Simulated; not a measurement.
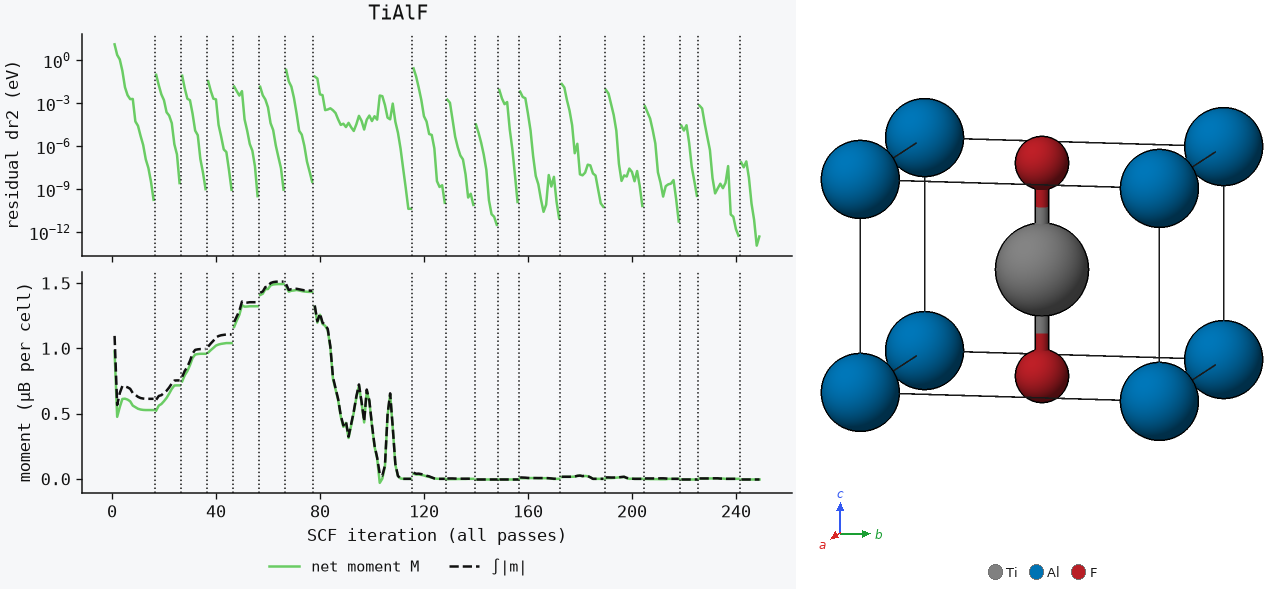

Beside the plot: the structure in its conventional cell.

The plot shows the SCF iterations of a calculation: density residual dr2, magnetic moments. Each stretch between dotted lines is the SCF of one geometry step of a relaxation. dr2 is the charge part; the magnetisation has a residual of its own. Passes 12, 17 and 19 re-solve the same geometry on a plane-wave basis chosen afresh for the new cell.

TiAlF (P4/mmm, 3 atoms in the cell); DFT PBE, scalar-relativistic, plane waves, PAW; cutoff 420 eV, 4×4×6 k-mesh, Gaussian smearing of 0.1 eV, collinear spins.

Question: Did the calculation converge?

Answer: Converged, in 249 iterations in all. There are 19 passes, of 7 to 38 iterations. In pass 8 (steps counted along the axis), the residual falls unevenly and jumps up by a factor of two or more 6 times on the way down, most sharply at step 103 (by a factor of about 50). After iteration 108 the program gave up density mixing and went on by direct minimisation of the free energy. The program keeps the magnetisation out of the quasi-Newton mixer until iteration 6 and then restarts the mixer with it. The state reached needn't be the lowest one. The relaxation met its thresholds.

Question: How do the moments develop?

Answer: The net moment goes from 1.0 to 0.0 μB per cell, with excursions between 0.0 and 1.5 on the way. ∫|m| ends at 0.0 μB, so the magnetism dies out.

Run time: the PBE cell relaxation behind this (3 atoms in its input) took 3 min of wall time on one thread of Intel Xeon at 2.5 GHz (Skylake/Cascade Lake), with a peak memory of 0.41 GiB. The command was `dft run input.yaml --threads 1 --pin off --max-ram 2560MiB --backend cpu --events-out ev --progress --plain --runs-dir out`. The host was shared, and the program was a development build.
